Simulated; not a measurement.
## Single-point calculation of BiSb

System: BiSb (Pnma, 8 atoms in the cell).
Method: DFT PBE, scalar-relativistic, plane waves, PAW, no spin polarisation.

The structure was made by swapping elements on the sites of another compound; it need not be a known phase. It belongs to a series of runs on one base structure; here: GeS type (Pnma, No. 62). Figures and captions count atoms from 1; the log counts them from 0 in places.

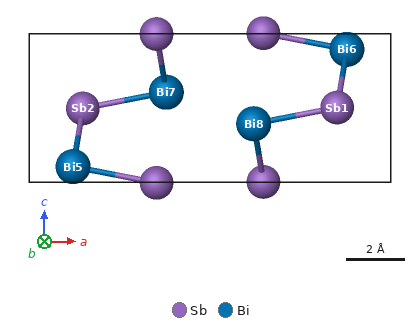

The input geometry (ball-and-stick view of the cell of the calculation, along the b axis; atoms are numbered from 1 in the order of the input).

Input file:
```yaml
crystal:
  lattice:
    - [12.4625079406, 0.0, 0.0]
    - [0.0, 4.357102872, 0.0]
    - [0.0, 0.0, 5.1330253012]
  atoms:
    - { symbol: Sb, position: [0.852, 0.25, 0.503] }
    - { symbol: Sb, position: [0.148, 0.75, 0.497] }
    - { symbol: Sb, position: [0.648, 0.75, 0.003] }
    - { symbol: Sb, position: [0.352, 0.25, 0.997] }
    - { symbol: Bi, position: [0.121, 0.25, 0.106] }
    - { symbol: Bi, position: [0.879, 0.75, 0.894] }
    - { symbol: Bi, position: [0.379, 0.75, 0.606] }
    - { symbol: Bi, position: [0.621, 0.25, 0.394] }
basis:
  ecutwfc: 420
kpoints:
  mp_grid: { grid: [2, 4, 4] }
hamiltonian:
  xc: pbe
scf:
  occupations: { method: gaussian, width: 0.1 }
  lower_state_search: "off"
output:
  forces: true
  stress: true
  eigenvalues: true
```

Launch command:
```bash
dft run input.yaml --threads 1 --pin off --max-ram 2560MiB --backend cpu --events-out ev --progress --plain --runs-dir out
```

Log:
```
Engine: dft, x86_64-unknown-linux-gnu
Pseudopotentials: kind: paw
Pseudopotential: Sb, paw, valence charge 15, recommended cutoff 420 eV (normal), Sb.paw
Pseudopotential: Bi, paw, valence charge 15, recommended cutoff 420 eV (normal), Bi.paw
Functional definition: PBE
  parameter kappa = 0.804
  parameter beta = 0.06672455060314922
  exchange = pbe_x(kappa = kappa, mu = beta*pi^2/3)
  correlation = pbe_c(beta = beta)
Crystal: 8 atoms, lattice volume = 278.725 Å³
Basis set: ecut = 420 eV, 5463 PW (Γ), exchange–correlation on 180×60×72 points (8 copies of the dense FFT grid, shifted against one another)
Bands: 72, of which v1, the nominal top of the filled ones, is band 60 counted from 1 (59 counted from 0)
Symmetry: 8 space group operations
Space group: Pnma (ITA 62), of the structure as read, at distance tolerance 6.5e-5 Å
k-points: 18 of 32
Non-local potential: Sb, projectors of the file, l = 0: 2, l = 1: 2, l = 2: 2, l = 3: 2
Non-local potential: Bi, projectors of the file, l = 0: 2, l = 1: 2, l = 2: 2, l = 3: 2
PAW form: soft (Blöchl's): semilocal exchange-correlation on the pseudo side does not see the compensation charge
PAW one-centre angular grid: Sb, 590 points (default); XC on 64 Gauss nodes
PAW one-centre angular grid: Bi, 590 points (default); XC on 64 Gauss nodes
Initial density: superposition of atomic densities (neutral atoms: chi_scale 0, normalization atom), corrected by the library's trained network
Initial wavefunctions: pseudopotential atomic-orbital guess
Functional: x = pbe(κ = 0.804, μ = 0.2195149727645171), c = pbe(β = 0.06672455060314922)
SCF iter   1: F=—  HF=-75523.752417 eV  |F-HF|=—  |Δ(HF+E_count)|=         —  Δρ=1.46e-3  dr2=1.25e-2  ethr=1.77e-3  ⟨swp⟩=7.3  Hψ=5259  notcnv=0
preconditioner: auto → Resta (q_TF=auto, 2.371 Å⁻¹)  ε∞=4.3  [insulator: Δε(μ)=0.145 eV  Ē_g=7.751 eV  σ=0.100 eV  W_gap=0.68  n_scr=60 (ndim 8)  ℏωp=14.1 eV  f_vac=0.000  D(μ)=0.64/eV (n_scr^D=2)  ε∞_Penn≈4.3]
SCF iter   2: F=—  HF=-75523.747463 eV  |F-HF|=—  |Δ(HF+E_count)|=   4.95e-3  Δρ=8.41e-4  dr2=4.04e-3  ethr=1.04e-5  ⟨swp⟩=2.0  Hψ=2514  notcnv=0
SCF iter   3: F=—  HF=-75523.747483 eV  |F-HF|=—  |Δ(HF+E_count)|=   2.01e-5  Δρ=3.53e-4  dr2=3.51e-4  ethr=3.37e-6  ⟨swp⟩=3.0  Hψ=2236  notcnv=0
automatic band count: iteration 3 solves 70 bands in place of 72: the levels show a gap, and the empty bands left out lie too high to hold charge; the band table lists the bands solved (type scf.n_extra_bands for more)
SCF iter   4: F=—  HF=-75523.747411 eV  |F-HF|=—  |Δ(HF+E_count)|=   7.23e-5  Δρ=1.24e-4  dr2=4.54e-5  ethr=2.92e-7  ⟨swp⟩=2.0  Hψ=2284  notcnv=0
SCF iter   5: F=—  HF=-75523.747423 eV  |F-HF|=—  |Δ(HF+E_count)|=   1.20e-5  Δρ=3.14e-5  dr2=3.79e-6  ethr=3.79e-8  ⟨swp⟩=3.0  Hψ=2285  notcnv=0
SCF iter   6: F=—  HF=-75523.747426 eV  |F-HF|=—  |Δ(HF+E_count)|=   2.76e-6  Δρ=1.19e-5  dr2=5.00e-7  ethr=3.16e-9  ⟨swp⟩=2.0  Hψ=2285  notcnv=0
SCF iter   7: F=-75523.747426 eV  HF=-75523.747426 eV  |F-HF|=1.62e-8  |Δ(HF+E_count)|=   9.03e-8  Δρ=2.86e-6  dr2=2.18e-8  ethr=8.33e-11  ⟨swp⟩=9.9  Hψ=5679  notcnv=0
SCF 1 converged in 7 iterations: F = -75523.747426 eV  dr2 = 2.18e-8
  greatest PAW one-centre occupation: 0.996 electrons in one spin orbital (limit 2), on the Sb atom at site 3 (counted from 0), in its partial waves of l = 2
SCF converged after 7 iterations
Free energy (F): -75523.747426 eV
Harris-Foulkes:  -75523.747426 eV  (|F-HF|=1.62e-8)
Internal energy: -75523.744074 eV  (E = F + TS)
E sigma→0 (E₀):  -75523.745750 eV
Entropy (-TS):   -0.003351 eV (-0.419 meV/atom)
Fermi energy:    8.626629 eV
--- Per-component energies (eV) ---
  E_band       = -1208.496797
  E_kinetic    = 2035.336620
  E_local      = -13186.956374  (includes V_loc(G=0)·N_el)
  E_nonlocal   = 3687.465057
  E_hartree    = 5168.623433
  E_xc         = -1156.887624
  E_vxc        = -959.202150  (∫ρ·V_xc dr)
  E_paw        = -60954.320786  (= ΣΔE_a)
  E_vpaw       = -3122.392830  (= ΣTr[D̂ρ^β])
  E_aug_tail   = -0.001742  (compensation charges beyond the density's cutoff)
  E_ewald      = -11117.002659
  E_smearing   = -0.003351  (= −TS)
  E_closure    = -0.000000  (closes the sum)
  Σ components = -75523.747426   (vs F -75523.747426, Δ=0.00e0)
--- Forces (eV/Å), atoms counted from 1 ---
  atom   1  Sb     0.23509919     0.00000000    -0.12516424
  atom   2  Sb    -0.23509919     0.00000000     0.12516424
  atom   3  Sb    -0.23509919     0.00000000    -0.12516424
  atom   4  Sb     0.23509919     0.00000000     0.12516424
  atom   5  Bi    -0.16592644     0.00000000    -0.11065186
  atom   6  Bi     0.16592644     0.00000000     0.11065186
  atom   7  Bi     0.16592644     0.00000000    -0.11065186
  atom   8  Bi    -0.16592644     0.00000000     0.11065186
  max |Σ_I F_I| component: 0.00e0 eV/Å
--- Stress (GPa, compression-positive) ---
        2.007185       0.000000       0.000000
        0.000000       1.738212       0.000000
        0.000000       0.000000      -0.324882
  P = ⅓ Tr σ = 1.1402 GPa (11.402 kbar)
--- Band table (eV; the first three rows and the last of 18) ---
  k-point 0: bands = ["-19.9583", "-19.9578", "-19.9569", "-19.9564", "-19.9555", "-19.9549", "-19.9531", "-19.9525", "-19.9218", "-19.9204", "-19.9203", "-19.9187", "-19.9079", "-19.9065", "-19.9064", "-19.9050", "-19.8984", "-19.8976", "-19.8949", "-19.8942", "-13.9417", "-13.9328", "-13.9307", "-13.9289", "-13.9260", "-13.9258", "-13.9248", "-13.9230", "-13.9201", "-13.9140", "-13.9125", "-13.9118", "-13.9087", "-13.9081", "-13.8923", "-13.8918", "-13.8887", "-13.8879", "-13.8832", "-13.8792", "-3.7232", "-3.2969", "-2.6123", "-1.8867", "0.5869", "0.7384", "1.9090", "2.1510", "4.4464", "5.5704", "5.7100", "5.9616", "6.2491", "6.7433", "7.3436", "7.3924", "7.7956", "8.1752", "8.2109", "8.4780", "8.6764", "10.7228", "10.8526", "11.0399", "11.1945", "11.2873", "11.3210", "11.7659", "12.5195", "12.7964"]
  k-point 1: bands = ["-19.9580", "-19.9575", "-19.9570", "-19.9564", "-19.9550", "-19.9545", "-19.9534", "-19.9528", "-19.9214", "-19.9203", "-19.9199", "-19.9187", "-19.9076", "-19.9066", "-19.9062", "-19.9051", "-19.8980", "-19.8972", "-19.8955", "-19.8947", "-13.9398", "-13.9320", "-13.9315", "-13.9298", "-13.9279", "-13.9264", "-13.9256", "-13.9244", "-13.9183", "-13.9127", "-13.9123", "-13.9118", "-13.9092", "-13.9081", "-13.8924", "-13.8910", "-13.8897", "-13.8885", "-13.8826", "-13.8798", "-3.4677", "-3.0791", "-2.5454", "-2.0649", "0.2739", "0.4570", "1.1139", "1.6912", "4.6232", "6.2832", "6.4175", "6.5909", "6.6091", "7.0397", "7.1917", "7.5996", "8.1038", "8.1523", "8.4182", "8.4403", "9.1400", "9.7324", "10.3139", "10.5687", "10.6237", "11.0656", "11.3399", "11.4737", "11.6888", "12.0031"]
  k-point 2: bands = ["-19.9574", "-19.9574", "-19.9568", "-19.9568", "-19.9541", "-19.9541", "-19.9536", "-19.9536", "-19.9206", "-19.9206", "-19.9191", "-19.9191", "-19.9071", "-19.9071", "-19.9056", "-19.9056", "-19.8967", "-19.8967", "-19.8960", "-19.8960", "-13.9356", "-13.9356", "-13.9302", "-13.9302", "-13.9283", "-13.9283", "-13.9264", "-13.9264", "-13.9149", "-13.9149", "-13.9104", "-13.9104", "-13.9093", "-13.9093", "-13.8915", "-13.8915", "-13.8898", "-13.8898", "-13.8812", "-13.8812", "-2.8265", "-2.8265", "-2.5886", "-2.5886", "0.1977", "0.1977", "0.7879", "0.7879", "5.4798", "5.4798", "7.3248", "7.3248", "7.4706", "7.4706", "7.6372", "7.6372", "8.2149", "8.2149", "8.3898", "8.3898", "9.4319", "9.4319", "9.9870", "9.9870", "10.2965", "10.2965", "10.4753", "10.4753", "11.1175", "11.1175"]
  k-point 17: bands = ["-19.9578", "-19.9578", "-19.9578", "-19.9578", "-19.9511", "-19.9511", "-19.9511", "-19.9511", "-19.9198", "-19.9198", "-19.9198", "-19.9198", "-19.9074", "-19.9074", "-19.9074", "-19.9074", "-19.8949", "-19.8949", "-19.8949", "-19.8949", "-13.9405", "-13.9405", "-13.9405", "-13.9405", "-13.9200", "-13.9200", "-13.9200", "-13.9200", "-13.9142", "-13.9142", "-13.9142", "-13.9142", "-13.8991", "-13.8991", "-13.8991", "-13.8991", "-13.8824", "-13.8824", "-13.8824", "-13.8824", "-2.0038", "-2.0038", "-2.0038", "-2.0038", "0.3550", "0.3550", "0.3550", "0.3550", "4.6167", "4.6167", "4.6167", "4.6167", "5.4642", "5.4642", "5.4642", "5.4642", "7.5225", "7.5225", "7.5225", "7.5225", "10.6319", "10.6319", "10.6319", "10.6319", "12.7707", "12.7707", "12.7707", "12.7707", "13.9980", "13.9980"]
```

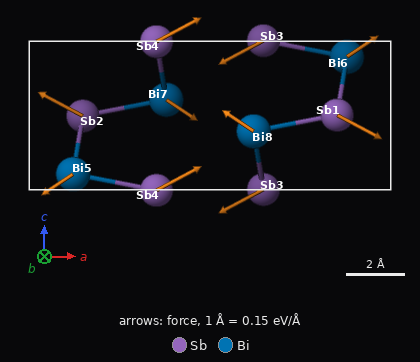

Forces on the atoms as orange arrows (ball-and-stick view of the cell of the calculation, along the b axis; atoms are numbered from 1 in the order of the input). The largest act on all 4 Sb atoms (0.27 eV/Å); all 4 Bi atoms (0.20 eV/Å). The geometry is not a stationary point of this energy.

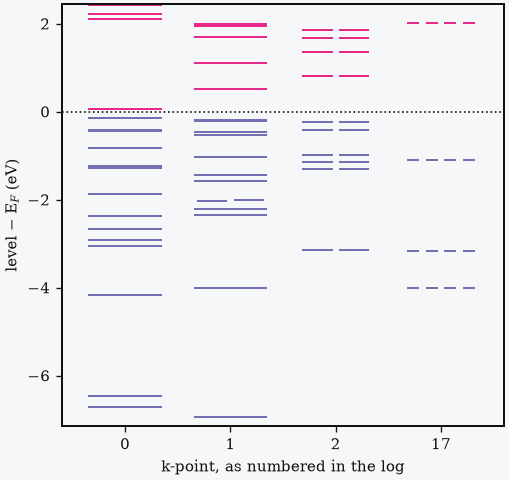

Kohn–Sham levels near the Fermi level (dotted) at the few k-points that the log prints; levels within 0.02 eV of each other stand side by side. Among these points the highest filled and lowest empty levels are 0.20 eV apart; the gap on the full mesh, 0.14 eV, has an edge at a point that isn't printed.

Results in brief:

```json
{"quantity": "outcome", "value": "converged"}
{"quantity": "space group (tolerance 0.01 Å)", "value": "Pnma (62)"}
{"quantity": "electrons treated", "value": "120"}
{"quantity": "free energy", "value": "−75523.7474 eV"}
{"quantity": "Fermi energy", "value": "8.627 eV"}
{"quantity": "gap on the k-point mesh", "value": "0.14 eV"}
{"quantity": "pressure", "value": "1.14 GPa"}
{"quantity": "largest force (length of the vector)", "value": "0.266 eV/Å"}
{"quantity": "hardware", "value": "1 thread of Intel Xeon @ 2.50GHz (Skylake/Cascade Lake), 192 GiB of memory available, shared host"}
{"quantity": "wall time", "value": "34 s"}
{"quantity": "peak memory", "value": "0.68 GiB"}
```

Notes:

Spin–orbit coupling is left out, which matters for Bi.
